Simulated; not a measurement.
# The band structure of AlAs

A single layer of AlAs with a hexagonal cell, 0.4 Å from its lowest to its highest nuclei; a = 4.057 Å in the plane. The plot shows bands computed with PBE (a plane-wave cutoff of 420 eV and 6 × 6 × 1 k-points). Dots are the computed points. Zero is the top of the valence band.

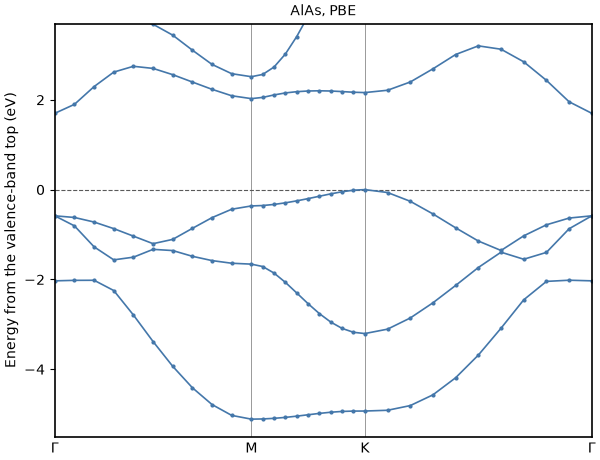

## Exercises

1. Where on the path does the valence band peak?
2. Where is the bottom of the conduction band?
3. Is the gap on this path direct, and how large is it?

## Answers

1. At K.
2. At Γ.
3. Indirect, 1.70 eV; the smallest vertical gap is 2.16 eV.

PBE as a rule gives too small a gap, so the measured one is probably larger. The run leaves out spin–orbit coupling, which splits some of these bands by up to a few tenths of an eV.

Measured cost: 1.7 s on 8 threads of Arm Neoverse V1, shared host (SCF and bands, PBE, AlAs, 2 atoms, k-mesh 6×6×1, cutoff 420 eV).
